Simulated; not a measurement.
# Simulated STM of Ag(110)-(2x1)-K surface alloy

Aim: Tersoff-Hamann images and vacuum spectra of Ag(110)-(2x1)-K surface alloy.

Main program and level: unnamed code; plane-wave DFT, LDA, built-in PAW, in the first sound run; inputs show where later runs differ.

### Step 1. The starting structure

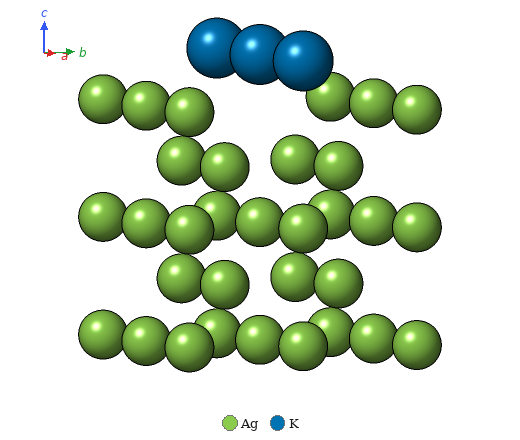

The starting structure, seen from the side, with the c axis up (silver green, potassium blue). 2×1×1 cells are drawn. Some periodic images of atoms are drawn too.

The cell holds 10 atoms: 9 Ag and 1 K. Its edges and angles: a = 4.090 Å, b = 5.784 Å, c = 24.012 Å, α = 90.0°, β = 90.0°, γ = 90.0°. Vacuum lies along c.

### Step 2. Relaxation

The structure is relaxed first, because levels and dipoles at a surface follow the positions of the outer atoms.

Contents of input.yaml:

```yaml
crystal:
  lattice:
    - [4.09, 0.0, 0.0]
    - [0.0, 5.7841334701, 0.0]
    - [0.0, 0.0, 24.0121334701]
  atoms:
    - { symbol: Ag, position: [0.0, 0.0, 0.3539877042] }
    - { symbol: Ag, position: [0.0, 0.5, 0.3539877042] }
    - { symbol: Ag, position: [0.5, 0.25, 0.4142086491] }
    - { symbol: Ag, position: [0.5, 0.75, 0.4142086491] }
    - { symbol: Ag, position: [0.0, 0.0, 0.4744295941] }
    - { symbol: Ag, position: [0.0, 0.5, 0.4744295941] }
    - { symbol: Ag, position: [0.5, 0.25, 0.534650539] }
    - { symbol: Ag, position: [0.5, 0.75, 0.534650539] }
    - { symbol: Ag, position: [0.0, 0.0, 0.5948714839] }
    - { symbol: K, position: [0.0, 0.5, 0.6460122958] }
kpoints:
  mp_grid: { grid: [7, 5, 1] }
hamiltonian:
  xc: lda
scf:
  occupations: { method: fermi_dirac, width: 0.1 }
  convergence: { dr2_threshold: 1.0e-08 }
efield:
  axis: 3
  dipole_correction: true
  ramp_position: 0.97
  ramp_width: 0.06
relax:
  f_tol: 0.015
  max_steps: 90
  constraints: [{ sites: [0, 1, 2, 3] }]
output:
  write_potential: true
  write_density: true
  volumetric_format: npy
```

On the command line:

```sh
dft run input.yaml --threads 4 --pin off --max-ram 6144MiB --backend cpu --events-out ev --progress --plain --runs-dir out
```

Numbers of over 12 decimals in the logs are rounded to 6 here.

Output:

```text
Engine: dft, x86_64-unknown-linux-gnu
Pseudopotentials: kind: paw
Pseudopotential: Ag, paw, valence charge 19, recommended cutoff 420 eV (normal), Ag.paw
Pseudopotential: K, paw, valence charge 9, recommended cutoff 420 eV (normal), K.paw
Functional definition: SPW92
  exchange = slater_x
  correlation = pw_c
Crystal: 10 atoms, lattice volume = 568.058 Å³
Basis set: ecut = 420 eV, 11127 PW (Γ)
Bands: 108, of which v1, the nominal top of the filled ones, is band 90 counted from 1 (89 counted from 0)
Symmetry: 4 space group operations
Space group: Pmm2 (ITA 25), of the structure as read, at distance tolerance 8.3e-5 Å
k-points: 12 of 35
Non-local potential: Ag, projectors of the file, l = 0: 3, l = 1: 2, l = 2: 2, l = 3: 1
Non-local potential: K, projectors of the file, l = 0: 3, l = 1: 2, l = 2: 2
PAW form: soft (Blöchl's): semilocal exchange-correlation on the pseudo side does not see the compensation charge
PAW frozen core: Ag, regenerated for the run's functional, and the local potential with it (the file was generated under x = pbe(κ = 0.804, μ = 0.219515), c = pbe(β = 0.066725))
PAW frozen core: K, regenerated for the run's functional, and the local potential with it (the file was generated under x = pbe(κ = 0.804, μ = 0.219515), c = pbe(β = 0.066725))
PAW one-centre angular grid: Ag, 590 points (default); XC on 64 Gauss nodes
PAW one-centre angular grid: K, 110 points (default); XC on 64 Gauss nodes
Initial density: superposition of atomic densities (neutral atoms: chi_scale 0, normalization atom), corrected by the library's trained network
Initial wavefunctions: pseudopotential atomic-orbital guess
Functional: x = slater, c = lda
SCF iter   1: F=—  HF=-68616.210838 eV  |F-HF|=—  |Δ(HF+E_count)|=         —  Δρ=6.59e-3  dr2=6.93e-1  ethr=1.77e-3  p=0.186 e·Å  D=5.92e-2 V/Å  ΔV_dip=-1.42 eV  dr2_dipole=3.02e-1  V_vac-E_F(+/−)=2.96/4.38 eV  ⟨swp⟩=7.5  Hψ=5448  notcnv=0  defer=44
efield: sawtooth ramp at fractional position 0.9700 (set: `efield.ramp_position`, or a place that a band, a saddle search or an elastic batch's reference lends), width 0.0600; the density the first Hamiltonian is built on has a dipole p = 0.186 e·Å; the dipole correction subtracts the counter field D = 5.92e-2 V/Å, which shifts the + side's vacuum level by -1.42 eV against the − side's; the planar-averaged density in the ramp window peaks in size at 6.3e-6 e/Å³
preconditioner: auto → LDOS  [metal: Δε(μ)=0.082 eV  Ē_g=8.285 eV  σ=0.100 eV  W_gap=0.19  n_scr=118 (ndim 8)  ℏωp=16.0 eV  f_vac=0.615  D(μ)=3.35/eV (n_scr^D=6)  β→1.0]
SCF iter   2: F=—  HF=-68616.235906 eV  |F-HF|=—  |Δ(HF+E_count)|=   2.51e-2  Δρ=9.72e-3  dr2=4.72e-1  ethr=3.85e-4  p=0.344 e·Å  D=1.10e-1 V/Å  ΔV_dip=-2.63 eV  dr2_dipole=1.37e-2  V_vac-E_F(+/−)=1.93/4.56 eV  ⟨swp⟩=2.4  Hψ=2639  notcnv=0  defer=72
SCF iter   3: F=—  HF=-68616.098873 eV  |F-HF|=—  |Δ(HF+E_count)|=   1.37e-1  Δρ=1.39e-3  dr2=1.21e-2  ethr=2.62e-4  p=0.304 e·Å  D=9.67e-2 V/Å  ΔV_dip=-2.32 eV  dr2_dipole=2.34e-3  V_vac-E_F(+/−)=2.18/4.50 eV  ⟨swp⟩=2.0  Hψ=1958  notcnv=0  defer=72
SCF iter   4: F=—  HF=-68616.095563 eV  |F-HF|=—  |Δ(HF+E_count)|=   3.31e-3  Δρ=2.45e-4  dr2=4.15e-4  ethr=6.72e-6  p=0.320 e·Å  D=1.02e-1 V/Å  ΔV_dip=-2.45 eV  dr2_dipole=9.27e-7  V_vac-E_F(+/−)=2.05/4.49 eV  ⟨swp⟩=2.0  Hψ=2045  notcnv=0  defer=71
SCF iter   5: F=—  HF=-68616.095523 eV  |F-HF|=—  |Δ(HF+E_count)|=   3.98e-5  Δρ=1.44e-4  dr2=1.48e-4  ethr=2.30e-7  p=0.321 e·Å  D=1.02e-1 V/Å  ΔV_dip=-2.45 eV  dr2_dipole=9.92e-7  V_vac-E_F(+/−)=2.04/4.49 eV  ⟨swp⟩=2.1  Hψ=2310  notcnv=0  defer=71
SCF iter   6: F=—  HF=-68616.095524 eV  |F-HF|=—  |Δ(HF+E_count)|=   4.86e-7  Δρ=3.51e-5  dr2=2.10e-5  ethr=8.22e-8  p=0.322 e·Å  D=1.03e-1 V/Å  ΔV_dip=-2.46 eV  dr2_dipole=4.45e-6  V_vac-E_F(+/−)=2.03/4.49 eV  ⟨swp⟩=2.0  Hψ=2305  notcnv=0  defer=71
SCF iter   7: F=—  HF=-68616.095505 eV  |F-HF|=—  |Δ(HF+E_count)|=   1.82e-5  Δρ=1.52e-5  dr2=3.35e-6  ethr=1.17e-8  p=0.323 e·Å  D=1.03e-1 V/Å  ΔV_dip=-2.47 eV  dr2_dipole=1.30e-6  V_vac-E_F(+/−)=2.02/4.49 eV  ⟨swp⟩=2.0  Hψ=1878  notcnv=0  defer=71
SCF iter   8: F=—  HF=-68616.095868 eV  |F-HF|=—  |Δ(HF+E_count)|=   3.63e-4  Δρ=4.65e-6  dr2=2.35e-7  ethr=1.86e-9  p=0.324 e·Å  D=1.03e-1 V/Å  ΔV_dip=-2.48 eV  dr2_dipole=9.26e-9  V_vac-E_F(+/−)=2.01/4.49 eV  ⟨swp⟩=2.1  Hψ=1895  notcnv=0  defer=71
SCF iter   9: F=—  HF=-68616.095869 eV  |F-HF|=—  |Δ(HF+E_count)|=   5.06e-8  Δρ=3.04e-6  dr2=7.07e-8  ethr=1.31e-10  p=0.324 e·Å  D=1.03e-1 V/Å  ΔV_dip=-2.48 eV  dr2_dipole=6.68e-9  V_vac-E_F(+/−)=2.01/4.49 eV  ⟨swp⟩=2.0  Hψ=2245  notcnv=0  defer=71
SCF iter  10: F=-68616.095869 eV  HF=-68616.095869 eV  |F-HF|=8.29e-10  |Δ(HF+E_count)|=   2.90e-9  Δρ=9.14e-7  dr2=5.93e-9  ethr=5.56e-12  p=0.324 e·Å  D=1.03e-1 V/Å  ΔV_dip=-2.48 eV  dr2_dipole=1.11e-11  V_vac-E_F(+/−)=2.01/4.49 eV  ⟨swp⟩=7.0  Hψ=8221  notcnv=0
SCF 1 converged in 10 iterations: F = -68616.095869 eV  dr2 = 5.93e-9
  greatest PAW one-centre occupation: 1.002 electrons in one spin orbital (limit 2), on the Ag atom at site 3 (counted from 0), in its partial waves of l = 0
relax step   1: F+E_penalty+E_count = -68616.09586854 eV  Δ(F+E_penalty+E_count) = +0.000e0 eV  max|allowed force component| = 9.916e-1 eV/Å  Δτ_max = 0.0000 Å  (10 SCF iters, accepted)
Initial density: handed on by an earlier stage of this run
Initial wavefunctions: those handed on with the density
iter 1 solved again at ethr=4.37e-5 eV; its pass at ethr=3.10e-3 eV (dr2=7.87e-2 eV) is discarded
SCF iter   1: F=—  HF=-68616.313445 eV  |F-HF|=—  |Δ(HF+E_count)|=         —  Δρ=3.19e-3  dr2=6.74e-2  ethr=4.37e-5  p=0.324 e·Å  D=1.03e-1 V/Å  ΔV_dip=-2.48 eV  dr2_dipole=8.29e-3  V_vac-E_F(+/−)=1.98/4.47 eV  ⟨swp⟩=1.8  Hψ=4977  notcnv=0  defer=62
efield: sawtooth ramp at fractional position 0.9700 (set: `efield.ramp_position`, or a place that a band, a saddle search or an elastic batch's reference lends), width 0.0600; the density the first Hamiltonian is built on has a dipole p = 0.324 e·Å; the dipole correction subtracts the counter field D = 1.03e-1 V/Å, which shifts the + side's vacuum level by -2.48 eV against the − side's; the planar-averaged density in the ramp window peaks in size at 1.9e-6 e/Å³
preconditioner: auto → LDOS  [metal: Δε(μ)=0.098 eV  Ē_g=8.250 eV  σ=0.100 eV  W_gap=0.23  n_scr=118 (ndim 8)  ℏωp=16.0 eV  f_vac=0.620  D(μ)=3.28/eV (n_scr^D=6)  β→1.0]
[...]
SCF iter   9: F=—  HF=-68616.419438 eV  |F-HF|=—  |Δ(HF+E_count)|=   2.67e-8  Δρ=2.64e-6  dr2=4.48e-8  ethr=1.33e-10  p=0.334 e·Å  D=1.06e-1 V/Å  ΔV_dip=-2.56 eV  dr2_dipole=3.46e-11  V_vac-E_F(+/−)=1.91/4.46 eV  ⟨swp⟩=2.2  Hψ=2306  notcnv=0  defer=73
SCF iter  10: F=-68616.419438 eV  HF=-68616.419438 eV  |F-HF|=1.27e-9  |Δ(HF+E_count)|=   6.69e-9  Δρ=6.72e-7  dr2=2.71e-9  ethr=5.56e-12  p=0.334 e·Å  D=1.06e-1 V/Å  ΔV_dip=-2.56 eV  dr2_dipole=8.15e-12  V_vac-E_F(+/−)=1.91/4.46 eV  ⟨swp⟩=8.5  Hψ=7676  notcnv=0
SCF 3 converged in 10 iterations: F = -68616.419438 eV  dr2 = 2.71e-9
relax step   3: F+E_penalty+E_count = -68616.41943794 eV  Δ(F+E_penalty+E_count) = -1.263e-1 eV  max|allowed force component| = 2.347e-1 eV/Å  Δτ_max = 0.1947 Å  (10 SCF iters, accepted)
[...]
relax step   4: F+E_penalty+E_count = -68616.44671561 eV  Δ(F+E_penalty+E_count) = -2.728e-2 eV  max|allowed force component| = 4.545e-2 eV/Å  Δτ_max = 0.1800 Å  (9 SCF iters, accepted)
SCF iter   1: F=—  HF=-68616.447612 eV  |F-HF|=—  |Δ(HF+E_count)|=         —  Δρ=2.41e-4  dr2=4.02e-4  ethr=1.54e-6  p=0.320 e·Å  D=1.02e-1 V/Å  ΔV_dip=-2.45 eV  dr2_dipole=6.73e-5  V_vac-E_F(+/−)=2.02/4.46 eV  ⟨swp⟩=3.2  Hψ=3084  notcnv=0  defer=68
efield: sawtooth ramp at fractional position 0.9700 (set: `efield.ramp_position`, or a place that a band, a saddle search or an elastic batch's reference lends), width 0.0600; the density the first Hamiltonian is built on has a dipole p = 0.320 e·Å; the dipole correction subtracts the counter field D = 1.02e-1 V/Å, which shifts the + side's vacuum level by -2.45 eV against the − side's; the planar-averaged density in the ramp window peaks in size at 7.5e-7 e/Å³
preconditioner: auto → LDOS  [metal: Δε(μ)=0.087 eV  Ē_g=8.383 eV  σ=0.100 eV  W_gap=0.21  n_scr=118 (ndim 8)  ℏωp=16.0 eV  f_vac=0.634  D(μ)=3.16/eV (n_scr^D=6)  β→1.0]
SCF iter   2: F=—  HF=-68616.447550 eV  |F-HF|=—  |Δ(HF+E_count)|=   6.26e-5  Δρ=1.16e-4  dr2=1.15e-4  ethr=2.23e-7  p=0.318 e·Å  D=1.01e-1 V/Å  ΔV_dip=-2.43 eV  dr2_dipole=1.66e-5  V_vac-E_F(+/−)=2.03/4.46 eV  ⟨swp⟩=2.0  Hψ=2153  notcnv=0  defer=68
SCF iter   3: F=—  HF=-68616.447519 eV  |F-HF|=—  |Δ(HF+E_count)|=   3.01e-5  Δρ=6.44e-5  dr2=2.47e-5  ethr=6.42e-8  p=0.318 e·Å  D=1.01e-1 V/Å  ΔV_dip=-2.43 eV  dr2_dipole=1.49e-7  V_vac-E_F(+/−)=2.03/4.46 eV  ⟨swp⟩=2.1  Hψ=2145  notcnv=0  defer=68
SCF iter   4: F=—  HF=-68616.447543 eV  |F-HF|=—  |Δ(HF+E_count)|=   2.31e-5  Δρ=2.09e-5  dr2=2.73e-6  ethr=1.37e-8  p=0.318 e·Å  D=1.01e-1 V/Å  ΔV_dip=-2.43 eV  dr2_dipole=1.82e-7  V_vac-E_F(+/−)=2.03/4.46 eV  ⟨swp⟩=2.0  Hψ=2274  notcnv=0  defer=68
SCF iter   5: F=—  HF=-68616.447905 eV  |F-HF|=—  |Δ(HF+E_count)|=   3.63e-4  Δρ=5.01e-6  dr2=1.82e-7  ethr=1.52e-9  p=0.318 e·Å  D=1.01e-1 V/Å  ΔV_dip=-2.43 eV  dr2_dipole=1.04e-8  V_vac-E_F(+/−)=2.03/4.46 eV  ⟨swp⟩=2.0  Hψ=1879  notcnv=0  defer=68
SCF iter   6: F=—  HF=-68616.447905 eV  |F-HF|=—  |Δ(HF+E_count)|=   8.16e-9  Δρ=1.91e-6  dr2=3.11e-8  ethr=1.01e-10  p=0.318 e·Å  D=1.01e-1 V/Å  ΔV_dip=-2.43 eV  dr2_dipole=1.43e-9  V_vac-E_F(+/−)=2.03/4.46 eV  ⟨swp⟩=2.0  Hψ=1885  notcnv=0  defer=68
SCF iter   7: F=-68616.447905 eV  HF=-68616.447905 eV  |F-HF|=1.47e-9  |Δ(HF+E_count)|=   4.31e-9  Δρ=5.62e-7  dr2=3.01e-9  ethr=5.56e-12  p=0.318 e·Å  D=1.01e-1 V/Å  ΔV_dip=-2.43 eV  dr2_dipole=2.01e-10  V_vac-E_F(+/−)=2.03/4.46 eV  ⟨swp⟩=8.2  Hψ=7694  notcnv=0
SCF 5 converged in 7 iterations: F = -68616.447905 eV  dr2 = 3.01e-9
relax step   5: F+E_penalty+E_count = -68616.44790519 eV  Δ(F+E_penalty+E_count) = -1.190e-3 eV  max|allowed force component| = 7.666e-3 eV/Å  Δτ_max = 0.0168 Å  (7 SCF iters, accepted)
NSCF: frozen V_eff on 12 k-points
the band table was solved once a step of the walk had ended and its energy, with any forces and stress, was formed, with the checks that follow a solve (6497 applications of the Hamiltonian). They found nothing against the state; the energy, forces and stress were not computed again (output.eigenvalues in the input reference)
WARN: The output density's exchange-correlation potential varies sharply where the density is thin. Do not read a vacuum level from v_tot or v_xc, or from such a field of the output density. On a cell that repeats whose density bears no net charge and no dipole along the vacuum's axis use v_es (v_loc + v_h of the components); under efield.dipole_correction with no amplitude use v_es + v_field, which holds any externa [...]
SCF converged after 7 iterations
Free energy (F): -68616.447905 eV
Harris-Foulkes:  -68616.447905 eV  (|F-HF|=1.47e-9)
Internal energy: -68616.343589 eV  (E = F + TS)
E sigma→0 (E₀):  -68616.395747 eV
Entropy (-TS):   -0.104317 eV (-10.432 meV/atom)
Fermi energy:    2.756560 eV
Dipole field:    D = 0.101226 V/Å  (p = 0.317778 e·Å, saw-weighted, corrected)
Work function:   Φ+ = 2.0311 eV   Φ− = 4.4618 eV
Levels:          The Fermi level and band energies are counted from a zero that moves with the ramp; work functions are not
--- Per-component energies (eV) ---
  E_band       = -4711.707257
  E_kinetic    = 5002.944986
  E_local      = -275637.182335  (includes V_loc(G=0)·N_el)
  E_nonlocal   = 795.662989
  E_hartree    = 135568.261300
  E_xc         = -1782.400878
  E_vxc        = -2270.122252  (∫ρ·V_xc dr)
  E_paw        = -34678.196500  (= ΣΔE_a)
  E_vpaw       = -3754.745098  (= ΣTr[D̂ρ^β])
  E_aug_tail   = 0.002344  (compensation charges beyond the density's cutoff)
  E_efield     = 0.016084  (sawtooth field / dipole correction)
  E_vefield    = 15.215659  (∫n·V_field dr)
  E_ewald      = 102107.767655
  E_core_change = 6.780767  (= ΣΔE_core)
  E_smearing   = -0.104317  (= −TS)
  E_closure    = -0.000000  (closes the sum)
  Σ components = -68616.447905   (vs F -68616.447905, Δ=0.00e0)
--- Forces (eV/Å), atoms counted from 1 ---
  atom   1  Ag    -0.00000000     0.00000000     0.38819365
  atom   2  Ag    -0.00000000     0.00000000     0.73941932
  atom   3  Ag     0.00000000     0.18494735    -0.57062614
  atom   4  Ag     0.00000000    -0.18494735    -0.57062614
  atom   5  Ag    -0.00000000     0.00000000     0.00541268
  atom   6  Ag    -0.00000000    -0.00000000     0.00192307
  atom   7  Ag    -0.00000000     0.00258263     0.00766592
  atom   8  Ag     0.00000000    -0.00258263     0.00766592
  atom   9  Ag     0.00000000     0.00000000    -0.00186474
  atom  10  K      0.00000000     0.00000000    -0.00692394
  max |Σ_I F_I| component: 2.40e-4 eV/Å
--- Band table (eV; the first three rows and the last of 12) ---
  k-point 0: bands = [... 86 lower, 0.0647, 1.1561, 2.3774, 2.4737, 3.1348, 3.3688, 3.8665, 4.3312, ... 14 higher]
  k-point 1: bands = [... 86 lower, 0.0128, 0.6704, 1.3179, 1.8486, 3.3116, 3.8557, 4.4437, 4.6802, ... 14 higher]
  k-point 2: bands = [... 86 lower, -0.0976, 0.0435, 0.4627, 1.8991, 2.8349, 3.8321, 4.5782, 5.0941, ... 14 higher]
  k-point 11: bands = [... 86 lower, 0.7764, 1.2961, 1.7278, 2.1769, 2.8237, 3.0003, 3.8109, 4.1096, ... 14 higher]
--- Relaxed structure (5 steps of the walk, 5 accepted, 0 SCFs on fresh bases) ---
  F+E_penalty+E_count = -68616.44790519 eV   max|allowed force component| = 7.666e-3 eV/Å
  atoms:
    - { symbol: Ag, position: [0.0, 0.0, 0.3539877042] }
    - { symbol: Ag, position: [0.0, 0.5, 0.3539877042] }
    - { symbol: Ag, position: [0.500000, 0.25, 0.4142086491] }
    - { symbol: Ag, position: [0.500000, 0.75, 0.4142086491] }
    - { symbol: Ag, position: [2.6150065724663654e-18, 0, 0.466406] }
    - { symbol: Ag, position: [1.6304184295268747e-19, 0.5, 0.473929] }
    - { symbol: Ag, position: [0.500000, 0.249808, 0.529318] }
    - { symbol: Ag, position: [0.500000, 0.750192, 0.529318] }
    - { symbol: Ag, position: [5.8882258892244836e-18, 0, 0.576804] }
    - { symbol: K, position: [6.950882392556851e-18, 0.5, 0.624684] }
```

The job ended after 51 s (4 threads of Intel Xeon 6975P-C (Granite Rapids), shared host; peak memory 1.6 GiB).

The steps of the relaxation:

```tsv
step	energy less that of the first step (eV)	largest force component (eV/Å)
1	0.0000	0.9916
2	-0.1973	0.4889
3	-0.3236	0.2347
4	-0.3508	0.0455
5	-0.3520	0.0077
```

Forces are held to the 4 operations that the run works with; a distortion that breaks them can't arise in this run.

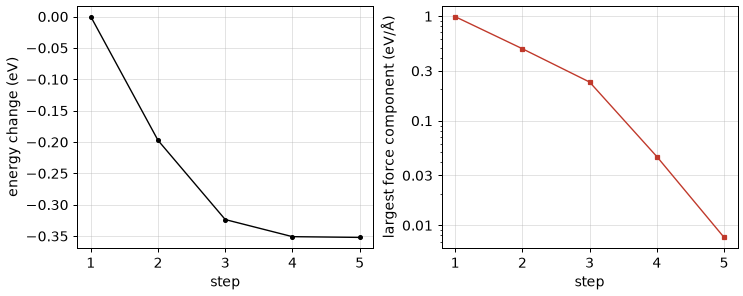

Energy and largest force along the relaxation.

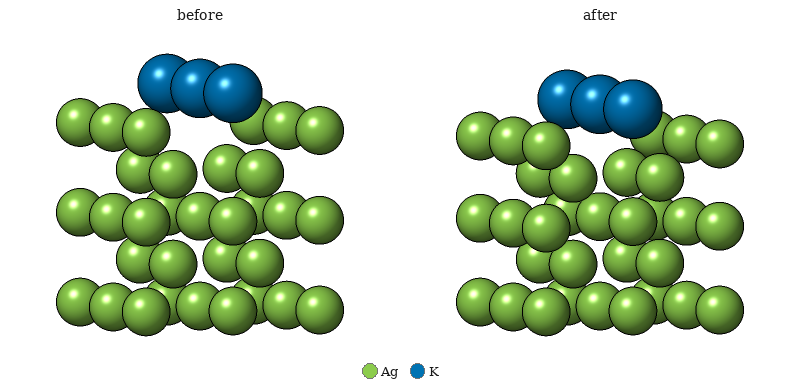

The structure before and after the relaxation, drawn at the same scale.

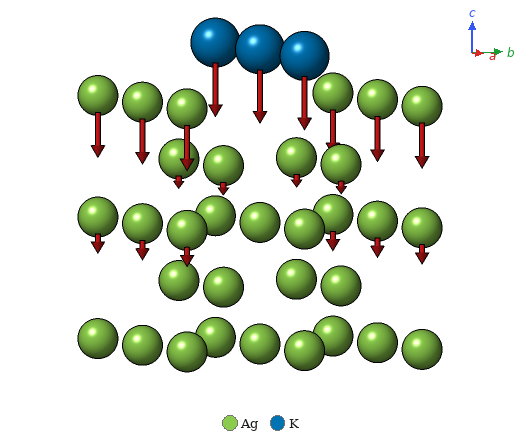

Displacements in the relaxation, exaggerated; the longest in the cell stands for 0.51 Å. 2×1×1 cells are drawn. Some periodic images of atoms are drawn too.

The atoms that moved most (Å):

```tsv
atom	dx	dy	dz	length
K10	0.000	0.000	-0.512	0.512
Ag9	0.000	0.000	-0.434	0.434
Ag5	0.000	0.000	-0.193	0.193
Ag7	0.000	-0.001	-0.128	0.128
Ag8	0.000	0.001	-0.128	0.128
Ag6	0.000	0.000	-0.012	0.012
```

This step gave:

```
energy at zero smearing        : -68616.3957 eV
work function, upper face      : 2.031 eV
work function, lower face      : 4.462 eV
dipole along the normal        : 0.3178 e·Å
step between the vacuum levels : -2.431 eV
```

The relaxation took 5 steps and lowered the energy by 0.35 eV; the largest force on the free atoms ends at 0.0077 eV/Å.

The work function of the upper face is 2.03 eV.

[end of part 1 of 3]

[Logs are printed without paths, hosts, clocks, repeated set-up lines and the standing remarks that a program may print on its own settings, such as how far it seeks lower states.]

[Hosts, paths, dates, database ids (printed as entryN), source tags and the programs' standing remarks are cut or masked in the printed files.]
